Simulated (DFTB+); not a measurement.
# H$_{2}$O (charge +2): energy and gradient calculation

System: H$_{2}$O, charge +2.
Method: DFTB2, U-SCC, dispersion D4 (DFTB+ 25.1).

The geometry is that of the parent species in another charge or spin state. The geometry comes from this level: GFN2-xTB.

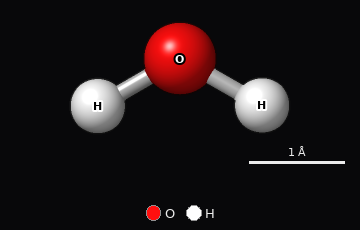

Figure 1. The structure (ball-and-stick view, seen on its broad side).

### The input (dftb_in.hsd)
```
Geometry = xyzFormat {
  <<< "geo.xyz"
}

Hamiltonian = DFTB {
  SCC = Yes
  SlaterKosterFiles = Type2FileNames {
    Prefix = "slakos/"
    Separator = ""
    Suffix = ".spl"
    LowerCaseTypeName = Yes
  }
  MaxAngularMomentum {
    O = "p"
    H = "s"
  }
  Charge = 2
  SCCTolerance = 1e-08
  MaxSCCIterations = 300
  Filling = Fermi {
    Temperature [K] = 300
  }
  SpinPolarisation = Colinear {
    UnpairedElectrons = 0
  }
  SpinConstants {
    ShellResolvedSpin = No
    O = -0.028
    H = -0.072
  }
  Dispersion = DftD4 {
    s6 = 1.0
    s8 = 1.2916225
    s9 = 0.0
    a1 = 0.5965326
    a2 = 4.8778602
  }
}

Analysis {
  PrintForces = Yes
}

Options {
  WriteResultsTag = Yes
}

ParserOptions {
  ParserVersion = 14
}
```

### File geo.xyz
```
3

O     -0.257730     0.170410    -0.119700
H      0.490020     0.658280     0.340630
H     -0.232290    -0.828700    -0.220940
```

Hardware: 1 thread of Intel Xeon @ 2.60GHz (Ice Lake), 24 GiB of memory available, shared host.

Run as:
```bash
dftb+ > dftb.out
```

### The program's output
```
|  DFTB+ development version (commit: a23bfb2)

Reading input file 'dftb_in.hsd'
Parser version: 14

--------------------------------------------------------------------------------
Reading SK-files:
./slakos/oo.spl
./slakos/oh.spl
./slakos/hh.spl
Done.

Processed input in HSD format written to 'dftb_pin.hsd'

Starting initialization...
--------------------------------------------------------------------------------
WARNING!
-> Dipole printed for a charged system : origin dependent quantity
OpenMP threads:              1
Chosen random seed:          1763701466
Current stacksize:           unlimited
Mode:                        Static calculation
Self consistent charges:     Yes
SCC-tolerance:                 0.100000E-07
Max. scc iterations:                    300
Shell resolved Hubbard:      No
Spin polarisation:           Yes
Nr. of up electrons:             3.000000
Nr. of down electrons:           3.000000
Periodic boundaries:         No
Electronic solver:           Relatively robust
Mixer:                       Broyden mixer
Mixing parameter:                  0.200000
Nr. of chrg. vec. in memory:            300
Max. SCC-cycles:                        300
Electronic temperature:              0.950045E-03 H      0.258520E-01 eV
Initial charges:             Set automatically (system chrg:   0.200E+01)
Included shells:             O:  s, p
                             H:  s
Using DFT-D4 dispersion corrections
Spin coupling constants:     O   1(s)-1(s):  -0.280000E-01
                             O   1(s)-2(p):  -0.280000E-01
                             O   2(p)-1(s):  -0.280000E-01
                             O   2(p)-2(p):  -0.280000E-01
                             H   1(s)-1(s):  -0.720000E-01
Extra options:
                             Mulliken analysis
                             Force calculation
Force type                   original

--------------------------------------------------------------------------------

***  Geometry step: 0

 iSCC Total electronic   Diff electronic      SCC error
    1   -0.26156795E+01    0.00000000E+00    0.23510056E+00
    2   -0.26259943E+01   -0.26156795E+01    0.96541454E-01
    3   -0.26264716E+01   -0.10314851E-01    0.71097563E-01
    4   -0.26270308E+01   -0.47727690E-03    0.34059970E-03
    5   -0.26270308E+01   -0.55921065E-03    0.72945461E-04
    6   -0.26270308E+01   -0.17677490E-07    0.66672259E-05
    7   -0.26270308E+01    0.79154017E-10    0.25155985E-07
    8   -0.26270308E+01   -0.32507774E-10    0.27051505E-08

Total Energy:                       -2.5749735447 H          -70.0686 eV
Extrapolated to 0K:                 -2.5749737928 H          -70.0686 eV
Total Mermin free energy:           -2.5749740408 H          -70.0686 eV
Force related energy:               -2.5749740408 H          -70.0686 eV

--------------------------------------------------------------------------------
--------------------------------------------------------------------------------
--------------------------------------------------------------------------------
Missing                                +       0.00 (100.0%)       0.01 (100.0%)
Total                                  =       0.00 (100.0%)       0.01 (100.0%)
--------------------------------------------------------------------------------
```

### Results in brief

```csv
quantity,value
outcome,converged
total energy,−2.574974 hartree
dispersion energy,−0.000024 hartree
basis functions,6
largest force,3.332 eV/Å
HOMO,−34.72 eV
LUMO,−34.12 eV
peak memory,0.071 GiB
```

Run time: the DFTB+ run behind this (3 atoms in its input) took 0.06 s of wall time on one thread of Intel Xeon at 2.6 GHz (Ice Lake). The machine was shared, so the time is rough.
